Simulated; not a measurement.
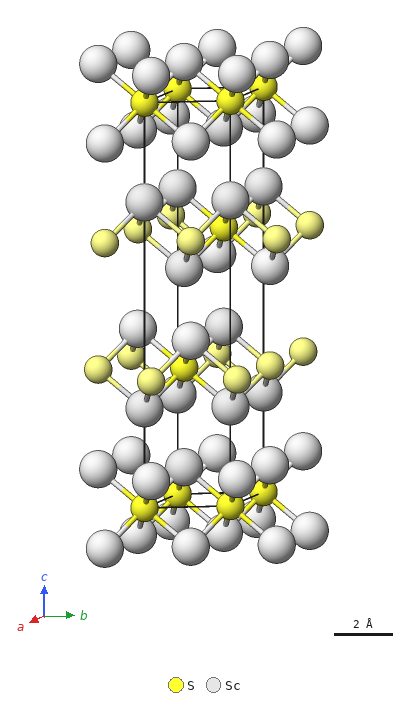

**Figure 1.** The structure as given in the input (ball-and-stick view of the cell 3 times as large as that of the calculation, set on its symmetry axes, seen slightly off an axis; neighbours outside the cell are drawn fainter).

Geometry relaxation of Sc2S (part 1 of 2)

The run: geometry relaxation of Sc2S (R-3m, 3 atoms in the cell). Method and program: DFT, PBE, PAW with the program's default frozen-core files, scalar-relativistic, no spin polarisation.

Its volume is 0.60 times that of the source entry. It belongs to a series of runs on one base structure; here: shape and atoms relaxed at 0.6 of the volume.

**Log**
```
basis.fft_grid_basis auto: the FFT boxes are laid along the combinations [[1, 0, -1], [0, 1, -1], [0, 0, 1]] of the cell's own vectors, 3.005, 3.005 and 5.061 Å long. The dense box has 24×24×36 points. Along the cell's own vectors, as sized, it would have 36×36×36, 2.25 times as many. Of the 12 symmetry operations that the crystal satisfies within crystal.symmetry.tolerance (time reversal apart; of a slab, those that keep its plane) the dense box along the cell's own vectors carries 12, and the one as laid loses 8 of those. basis.fft_grid_basis: typed keeps the cell's own vectors: state it where this run's energies or levels are differenced outside the engine with another run's, or held beside a run that keeps those vectors.
Engine: dft, x86_64-unknown-linux-gnu
Pseudopotentials: kind: paw
Pseudopotential: S, paw, valence charge 6, recommended cutoff 420 eV (normal), S.paw
Pseudopotential: Sc, paw, valence charge 11, recommended cutoff 420 eV (normal), Sc.paw
Functional definition: PBE
  parameter kappa = 0.804
  parameter beta = 0.06672455060314922
  exchange = pbe_x(kappa = kappa, mu = beta*pi^2/3)
  correlation = pbe_c(beta = beta)
Crystal: 3 atoms, lattice volume = 37.183 Å³
Basis set: ecut = 420 eV, 693 PW (Γ), FFT grids on a1−a3, a2−a3, a3, exchange–correlation on 48×48×72 points (8 copies of the dense FFT grid, shifted against one another)
Bands: 18, of which v1, the nominal top of the filled ones, is band 14 counted from 1 (13 counted from 0)
Symmetry: 12 space group operations
Space group: R-3m (ITA 166), of the structure as read, at distance tolerance 3.3e-5 Å
k-points: 189 of 1728
Non-local potential: S, projectors of the file, l = 0: 2, l = 1: 2, l = 2: 2
Non-local potential: Sc, projectors of the file, l = 0: 3, l = 1: 2, l = 2: 3, l = 3: 1
PAW form: soft (Blöchl's): semilocal exchange-correlation on the pseudo side does not see the compensation charge
PAW one-centre angular grid: S, 110 points (default); XC on 64 Gauss nodes
PAW one-centre angular grid: Sc, 590 points (default); XC on 64 Gauss nodes
Initial density: superposition of atomic densities (neutral atoms: chi_scale 0, normalization atom), corrected by the library's trained network
Initial wavefunctions: pseudopotential atomic-orbital guess
Functional: x = pbe(κ = 0.804, μ = 0.2195149727645171), c = pbe(β = 0.06672455060314922)
SCF iter   1: F=—  HF=-5171.627580 eV  |F-HF|=—  |Δ(HF+E_count)|=         —  Δρ=9.74e-3  dr2=3.21e-2  ethr=1.77e-3  ⟨swp⟩=5.6  Hψ=17772  notcnv=0
preconditioner: auto → Kerker (q_TF=auto, 2.602 Å⁻¹)  [metal: Δε(μ)=0.015 eV  Ē_g=18.668 eV  σ=0.050 eV  W_gap=0.07  n_scr=14 (ndim 8)  ℏωp=29.8 eV  f_vac=0.000  D(μ)=0.96/eV (n_scr^D=2)]
SCF iter   2: F=—  HF=-5171.614427 eV  |F-HF|=—  |Δ(HF+E_count)|=   1.32e-2  Δρ=5.78e-3  dr2=1.15e-2  ethr=1.15e-4  ⟨swp⟩=2.0  Hψ=5659  notcnv=0
SCF iter   3: F=—  HF=-5171.612752 eV  |F-HF|=—  |Δ(HF+E_count)|=   1.68e-3  Δρ=1.17e-3  dr2=5.22e-4  ethr=4.10e-5  ⟨swp⟩=2.1  Hψ=4741  notcnv=0
SCF iter   4: F=—  HF=-5171.612715 eV  |F-HF|=—  |Δ(HF+E_count)|=   3.68e-5  Δρ=2.27e-4  dr2=1.95e-5  ethr=1.86e-6  ⟨swp⟩=2.6  Hψ=4410  notcnv=0
SCF iter   5: F=—  HF=-5171.612724 eV  |F-HF|=—  |Δ(HF+E_count)|=   9.00e-6  Δρ=4.97e-5  dr2=7.29e-7  ethr=6.96e-8  ⟨swp⟩=2.1  Hψ=4384  notcnv=0
SCF iter   6: F=-5171.612724 eV  HF=-5171.612724 eV  |F-HF|=3.48e-8  |Δ(HF+E_count)|=   1.24e-7  Δρ=1.24e-5  dr2=7.00e-8  ethr=3.57e-10  ⟨swp⟩=4.0  Hψ=11665  notcnv=0
SCF 1 converged in 6 iterations: F = -5171.612724 eV  dr2 = 7.00e-8
  greatest PAW one-centre occupation: 0.998 electrons in one spin orbital (limit 2), on the Sc atom at site 2 (counted from 0), in its partial waves of l = 0
relax step   1: F+E_penalty+E_count = -5171.61272388 eV  Δ(F+E_penalty+E_count) = +0.000e0 eV  max|allowed force component| = 5.781e0 eV/Å  Δτ_max = 0.0000 Å  P = +113.804 GPa  Ω = 37.183 Å³  fix = [volume]  reactions: volume +113.804 GPa  (6 SCF iters, dr2 threshold 1.00e-7 eV, accepted)
Basis set: ecut = 420 eV, 717 PW (Γ), FFT grids on a1−a3, a2−a3, a3, exchange–correlation on 48×48×72 points (8 copies of the dense FFT grid, shifted against one another)
Initial density: handed on by an earlier stage of this run
Initial wavefunctions: those handed on with the density
SCF iter   1: F=—  HF=-5173.177585 eV  |F-HF|=—  |Δ(HF+E_count)|=         —  Δρ=4.15e-2  dr2=2.18e0  ethr=3.10e-3  ⟨swp⟩=7.2  Hψ=19970  notcnv=0
preconditioner: auto → Kerker (q_TF=auto, 2.602 Å⁻¹)  [metal: Δε(μ)=0.024 eV  Ē_g=18.313 eV  σ=0.050 eV  W_gap=0.12  n_scr=14 (ndim 8)  ℏωp=29.8 eV  f_vac=0.000  D(μ)=0.78/eV (n_scr^D=2)]
SCF iter   2: F=—  HF=-5172.841508 eV  |F-HF|=—  |Δ(HF+E_count)|=   3.36e-1  Δρ=2.34e-2  dr2=8.10e-1  ethr=3.10e-3  ⟨swp⟩=2.0  Hψ=5644  notcnv=0
SCF iter   3: F=—  HF=-5172.631876 eV  |F-HF|=—  |Δ(HF+E_count)|=   2.10e-1  Δρ=4.65e-3  dr2=2.48e-2  ethr=2.89e-3  ⟨swp⟩=2.0  Hψ=5115  notcnv=0
SCF iter   4: F=—  HF=-5172.625087 eV  |F-HF|=—  |Δ(HF+E_count)|=   6.79e-3  Δρ=1.34e-3  dr2=6.10e-4  ethr=8.85e-5  ⟨swp⟩=2.0  Hψ=6126  notcnv=0
SCF iter   5: F=—  HF=-5172.624930 eV  |F-HF|=—  |Δ(HF+E_count)|=   1.57e-4  Δρ=2.27e-4  dr2=1.58e-5  ethr=2.18e-6  ⟨swp⟩=2.1  Hψ=4623  notcnv=0
SCF iter   6: F=—  HF=-5172.624931 eV  |F-HF|=—  |Δ(HF+E_count)|=   1.04e-6  Δρ=4.57e-5  dr2=6.54e-7  ethr=5.63e-8  ⟨swp⟩=2.0  Hψ=4562  notcnv=0
SCF iter   7: F=-5172.624931 eV  HF=-5172.624931 eV  |F-HF|=1.69e-8  |Δ(HF+E_count)|=   3.95e-8  Δρ=7.56e-6  dr2=3.19e-8  ethr=1.07e-9  ⟨swp⟩=4.0  Hψ=10509  notcnv=0
SCF 2 converged in 7 iterations: F = -5172.624931 eV  dr2 = 3.19e-8
relax step   2: F+E_penalty+E_count = -5172.62493070 eV  Δ(F+E_penalty+E_count) = -1.012e0 eV  max|allowed force component| = 1.068e0 eV/Å  Δτ_max = 0.1944 Å  P = +87.408 GPa  Ω = 37.183 Å³  energy of the carried Pulay correction = +6.964e-16 eV  fix = [volume]  reactions: volume +87.408 GPa  (7 SCF iters, dr2 threshold 3.00e-7 eV, accepted)
iter 1 solved again at ethr=1.93e-4 eV; its pass at ethr=3.10e-3 eV (dr2=5.40e-2 eV) is discarded
SCF iter   1: F=—  HF=-5172.685966 eV  |F-HF|=—  |Δ(HF+E_count)|=         —  Δρ=6.14e-3  dr2=5.50e-2  ethr=1.93e-4  ⟨swp⟩=1.0  Hψ=22578  notcnv=0
preconditioner: auto → Kerker (q_TF=auto, 2.602 Å⁻¹)  [metal: Δε(μ)=0.012 eV  Ē_g=18.620 eV  σ=0.050 eV  W_gap=0.06  n_scr=14 (ndim 8)  ℏωp=29.8 eV  f_vac=0.000  D(μ)=0.88/eV (n_scr^D=2)]
SCF iter   2: F=—  HF=-5172.676975 eV  |F-HF|=—  |Δ(HF+E_count)|=   8.99e-3  Δρ=3.68e-3  dr2=2.01e-2  ethr=1.93e-4  ⟨swp⟩=1.4  Hψ=3575  notcnv=0
SCF iter   3: F=—  HF=-5172.670927 eV  |F-HF|=—  |Δ(HF+E_count)|=   6.05e-3  Δρ=9.17e-4  dr2=1.09e-3  ethr=7.17e-5  ⟨swp⟩=2.2  Hψ=5148  notcnv=0
SCF iter   4: F=—  HF=-5172.670625 eV  |F-HF|=—  |Δ(HF+E_count)|=   3.02e-4  Δρ=2.81e-4  dr2=2.34e-5  ethr=3.89e-6  ⟨swp⟩=2.0  Hψ=4437  notcnv=0
SCF iter   5: F=—  HF=-5172.670620 eV  |F-HF|=—  |Δ(HF+E_count)|=   4.52e-6  Δρ=5.02e-5  dr2=8.34e-7  ethr=8.35e-8  ⟨swp⟩=2.6  Hψ=4419  notcnv=0
SCF iter   6: F=-5172.670620 eV  HF=-5172.670620 eV  |F-HF|=9.34e-10  |Δ(HF+E_count)|=   7.03e-8  Δρ=1.11e-5  dr2=2.88e-8  ethr=1.07e-9  ⟨swp⟩=4.0  Hψ=10685  notcnv=0
SCF 3 converged in 6 iterations: F = -5172.670620 eV  dr2 = 2.88e-8
relax step   3: F+E_penalty+E_count = -5172.67062037 eV  Δ(F+E_penalty+E_count) = -4.569e-2 eV  max|allowed force component| = 1.272e-1 eV/Å  Δτ_max = 0.0262 Å  P = +89.005 GPa  Ω = 37.183 Å³  energy of the carried Pulay correction = -7.625e-18 eV  fix = [volume]  reactions: volume +89.005 GPa  (6 SCF iters, dr2 threshold 3.00e-7 eV, accepted)
iter 1 solved again at ethr=1.85e-5 eV; its pass at ethr=3.10e-3 eV (dr2=5.18e-3 eV) is discarded
SCF iter   1: F=—  HF=-5172.677443 eV  |F-HF|=—  |Δ(HF+E_count)|=         —  Δρ=2.28e-3  dr2=5.24e-3  ethr=1.85e-5  ⟨swp⟩=1.1  Hψ=22198  notcnv=0
preconditioner: auto → Kerker (q_TF=auto, 2.602 Å⁻¹)  [metal: Δε(μ)=0.010 eV  Ē_g=18.608 eV  σ=0.050 eV  W_gap=0.05  n_scr=14 (ndim 8)  ℏωp=29.8 eV  f_vac=0.000  D(μ)=0.91/eV (n_scr^D=2)]
SCF iter   2: F=—  HF=-5172.676515 eV  |F-HF|=—  |Δ(HF+E_count)|=   9.28e-4  Δρ=1.46e-3  dr2=2.25e-3  ethr=1.85e-5  ⟨swp⟩=1.0  Hψ=3402  notcnv=0
SCF iter   3: F=—  HF=-5172.675759 eV  |F-HF|=—  |Δ(HF+E_count)|=   7.56e-4  Δρ=2.44e-4  dr2=4.27e-5  ethr=8.04e-6  ⟨swp⟩=2.0  Hψ=4543  notcnv=0
SCF iter   4: F=—  HF=-5172.675744 eV  |F-HF|=—  |Δ(HF+E_count)|=   1.47e-5  Δρ=8.47e-5  dr2=1.78e-6  ethr=1.52e-7  ⟨swp⟩=2.0  Hψ=4336  notcnv=0
SCF iter   5: F=-5172.675744 eV  HF=-5172.675744 eV  |F-HF|=2.43e-8  |Δ(HF+E_count)|=   2.10e-7  Δρ=1.39e-5  dr2=6.58e-8  ethr=1.07e-9  ⟨swp⟩=4.0  Hψ=10806  notcnv=0
SCF 4 converged in 5 iterations: F = -5172.675744 eV  dr2 = 6.58e-8
relax step   4: F+E_penalty+E_count = -5172.67574368 eV  Δ(F+E_penalty+E_count) = -5.123e-3 eV  max|allowed force component| = 1.404e-2 eV/Å  Δτ_max = 0.0039 Å  P = +88.865 GPa  Ω = 37.183 Å³  energy of the carried Pulay correction = -2.542e-18 eV  fix = [volume]  reactions: volume +88.865 GPa  (5 SCF iters, dr2 threshold 3.00e-7 eV, accepted)
iter 1 solved again at ethr=7.61e-8 eV; its pass at ethr=3.10e-3 eV (dr2=2.13e-5 eV) is discarded
SCF iter   1: F=—  HF=-5172.675811 eV  |F-HF|=—  |Δ(HF+E_count)|=         —  Δρ=2.02e-4  dr2=1.83e-5  ethr=7.61e-8  ⟨swp⟩=2.1  Hψ=21054  notcnv=0
preconditioner: auto → Kerker (q_TF=auto, 2.602 Å⁻¹)  [metal: Δε(μ)=0.018 eV  Ē_g=18.599 eV  σ=0.050 eV  W_gap=0.09  n_scr=14 (ndim 8)  ℏωp=29.8 eV  f_vac=0.000  D(μ)=0.90/eV (n_scr^D=2)]
SCF iter   2: F=—  HF=-5172.675804 eV  |F-HF|=—  |Δ(HF+E_count)|=   7.00e-6  Δρ=1.19e-4  dr2=7.78e-6  ethr=6.53e-8  ⟨swp⟩=1.0  Hψ=3402  notcnv=0
SCF iter   3: F=—  HF=-5172.675801 eV  |F-HF|=—  |Δ(HF+E_count)|=   3.50e-6  Δρ=2.38e-5  dr2=3.96e-7  ethr=2.78e-8  ⟨swp⟩=2.0  Hψ=4539  notcnv=0
SCF iter   4: F=—  HF=-5172.675800 eV  |F-HF|=—  |Δ(HF+E_count)|=   1.36e-7  Δρ=7.86e-6  dr2=2.69e-8  ethr=1.41e-9  ⟨swp⟩=2.0  Hψ=4539  notcnv=0
SCF iter   5: F=-5172.675800 eV  HF=-5172.675800 eV  |F-HF|=2.66e-10  |Δ(HF+E_count)|=   5.03e-9  Δρ=1.38e-6  dr2=6.39e-10  ethr=4.40e-11  ⟨swp⟩=4.0  Hψ=10407  notcnv=0
SCF 5 converged in 5 iterations: F = -5172.675800 eV  dr2 = 6.39e-10
relax step   5: F+E_penalty+E_count = -5172.67580039 eV  Δ(F+E_penalty+E_count) = -5.670e-5 eV  max|allowed force component| = 7.099e-4 eV/Å  Δτ_max = 0.0004 Å  P = +88.774 GPa  Ω = 37.183 Å³  fix = [volume]  reactions: volume +88.774 GPa  (5 SCF iters, dr2 threshold 1.23e-8 eV, accepted)
Basis set: ecut = 420 eV, 717 PW (Γ), FFT grids on a1−a3, a2−a3, a3, exchange–correlation on 48×48×64 points (8 copies of the dense FFT grid, shifted against one another)
Initial wavefunctions: pseudopotential atomic-orbital guess (no wavefunctions were taken with the density)
iter 1 solved again at ethr=1.35e-8 eV; its pass at ethr=3.10e-3 eV (dr2=3.79e-6 eV) is discarded
SCF iter   1: F=—  HF=-5172.676095 eV  |F-HF|=—  |Δ(HF+E_count)|=         —  Δρ=1.57e-4  dr2=1.17e-6  ethr=1.35e-8  ⟨swp⟩=3.0  Hψ=26388  notcnv=0
preconditioner: auto → Kerker (q_TF=auto, 2.602 Å⁻¹)  [metal: Δε(μ)=0.017 eV  Ē_g=18.599 eV  σ=0.050 eV  W_gap=0.09  n_scr=14 (ndim 8)  ℏωp=29.8 eV  f_vac=0.000  D(μ)=0.90/eV (n_scr^D=2)]
SCF iter   2: F=—  HF=-5172.676147 eV  |F-HF|=—  |Δ(HF+E_count)|=   5.19e-5  Δρ=8.26e-5  dr2=3.13e-7  ethr=4.18e-9  ⟨swp⟩=2.0  Hψ=5955  notcnv=0
SCF iter   3: F=—  HF=-5172.676148 eV  |F-HF|=—  |Δ(HF+E_count)|=   7.72e-7  Δρ=5.01e-6  dr2=2.03e-9  ethr=1.12e-9  ⟨swp⟩=2.0  Hψ=6000  notcnv=0
SCF iter   4: F=-5172.676148 eV  HF=-5172.676148 eV  |F-HF|=9.64e-11  |Δ(HF+E_count)|=   3.57e-9  Δρ=1.08e-6  dr2=1.45e-10  ethr=1.71e-12  ⟨swp⟩=4.0  Hψ=10647  notcnv=0
SCF 6 converged in 4 iterations: F = -5172.676148 eV  dr2 = 1.45e-10
relax step   6: F+E_penalty+E_count = -5172.67614812 eV  Δ(F+E_penalty+E_count) = -3.477e-4 eV  max|allowed force component| = 7.196e-4 eV/Å  Δτ_max = 0.0000 Å  P = +88.766 GPa  Ω = 37.183 Å³  fix = [volume]  reactions: volume +88.766 GPa  stress off target by 2.86e-2 GPa on what of the cell is left free  SCF on the basis re-selected at this cell (its energy is not comparable with the rows above)  (4 SCF iters)
```

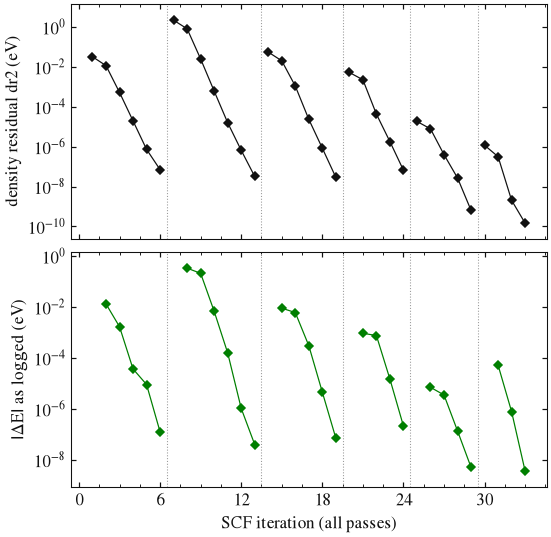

**Figure 2.** Convergence of the self-consistent field: density residual dr2 and size of the energy change against the SCF iteration. The dotted lines part the SCF passes of the relaxation: geometry steps, rejected trials and re-solves on a re-selected basis. The 6 passes take 4 to 7 iterations each, 33 in all.

The run behind this (3 atoms in its input) took 26 s of wall time on one thread of Intel Xeon Platinum 8375C (Ice Lake), with a peak memory of 0.47 GiB. Command: `dft run input.yaml --threads 1 --pin off --max-ram 3072MiB --backend cpu --events-out ev --progress --plain --runs-dir out`. The host was shared, so the time is rough. The program was a development build.
